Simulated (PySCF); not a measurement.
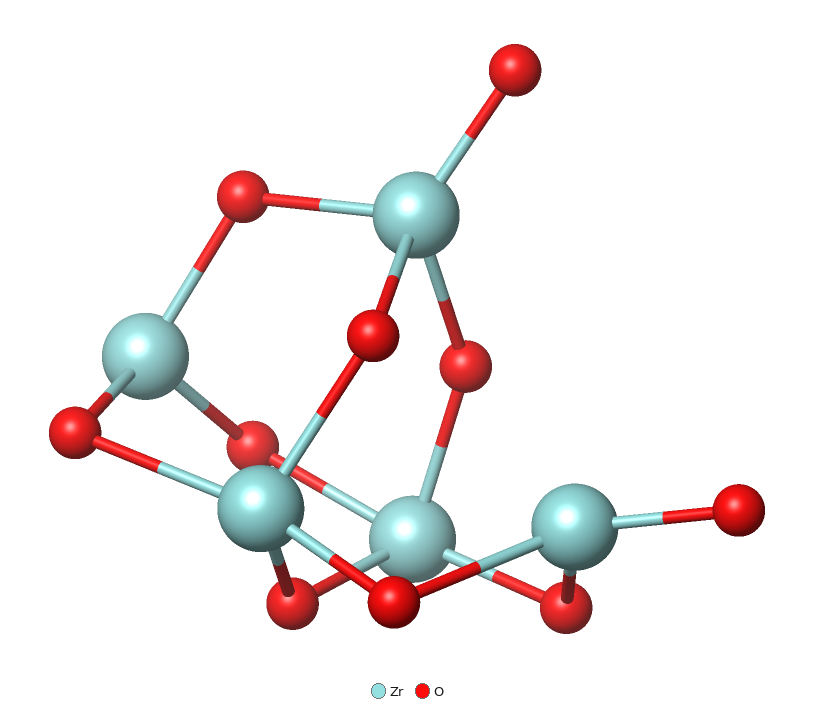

Charge 0, singlet. Geometry: a frame of a GFN2-xTB molecular-dynamics simulation, not a minimum. Properties computed with PBE/def2-SVP, gas phase, core potentials on Zr (PySCF 2.14.0). Excitations: vertical, Tamm–Dancoff approximation.

Q: Estimate the HOMO energy (Kohn–Sham orbital).

A: −5.57 eV.

Q: Give the dipole moment at this level.

A: 12.99 D.

Q: What is the LUMO energy (Kohn–Sham orbital)?

A: −4.50 eV.

Q: Give the lowest vertical singlet excitation at this level.

A: 1.09 eV.

Cost: the PySCF run behind this (15 atoms in its input) took 29 s of wall time on one thread of Arm Neoverse V1, with a peak memory of 0.69 GiB. The host was shared, so the time is rough.
